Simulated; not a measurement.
```xyz
16

C     1.1879    0.1599    1.4730
C     1.3504   -0.2112   -0.0005
C    -0.0440   -0.2561   -3.1101
C    -1.7715    1.0411   -0.4718
Al   -0.1588    0.1917   -1.2024
H     1.0115    1.2399    1.6063
H     0.3275   -0.3537    1.9323
H     2.0739   -0.0966    2.0781
H     2.2484    0.2799   -0.4243
H     1.5736   -1.2914   -0.1030
H    -0.1904    0.6417   -3.7364
H     0.9150   -0.7129   -3.4017
H    -0.8475   -0.9572   -3.3980
H    -2.5584    1.2228   -1.2206
H    -1.5267    2.0108   -0.0031
H    -2.2114    0.4239    0.3316
```

Geometry: PBE0-D3(BJ)/def2-SVP.

Computed with an electronic-structure code, isolated molecule in a Gaussian basis; Kohn-Sham density functional theory, functional PBE0.

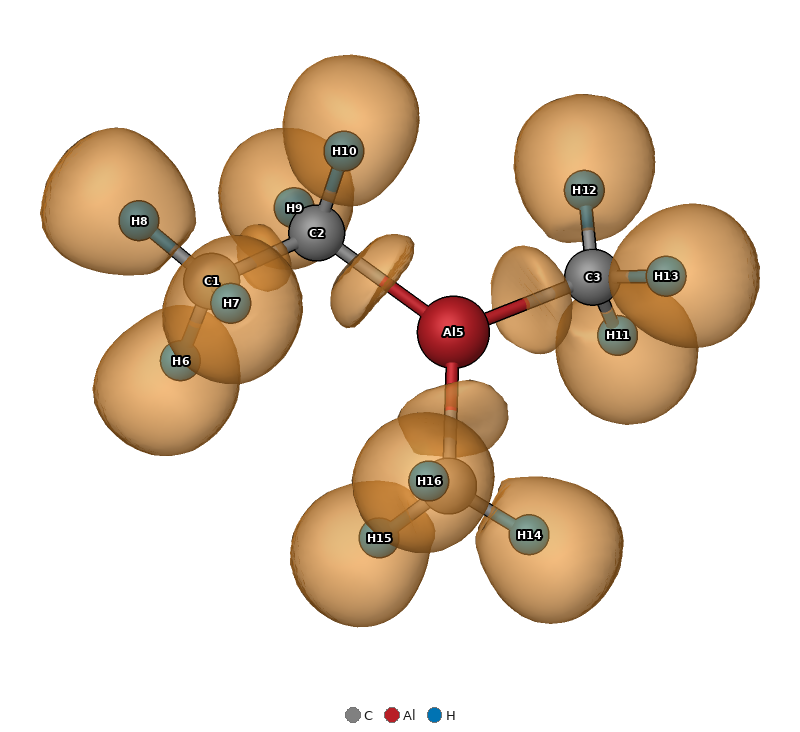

C4H11Al (SMILES C[CH2][Al]([CH3])[CH3]). Isosurface of the electron localisation function at 0.85 (orange), seen at a tilt. Only the valence region is drawn (cores and ρ < 0.01 e/Å³ removed).

> Identify the bonds, lone pairs and shells in this picture.

The ELF exceeds this value in three regions between bonded Al–C atoms (shared pairs), one region between bonded C–C atoms (shared pairs) and eleven regions around hydrogen nuclei.

Values along some short contacts:
C–C (1.53 Å): the ELF peaks at about 0.95 between the atoms (localised, covalent bonding). C–Al (1.96 Å): the ELF peaks at about 0.95 in the valence shell of C, 0.7 Å from its nucleus, and is about 0.85 at the midpoint.

Run time: the run behind this (16 atoms in its input) needed 6.3 s of wall time on 2 threads of Arm Neoverse V2. The command was `dft run input.yaml --threads 2 --pin off --max-ram 4350MiB --events-out events.jsonl --progress --plain --runs-dir runs`. The host was shared, so the time is rough. The program was a development build.
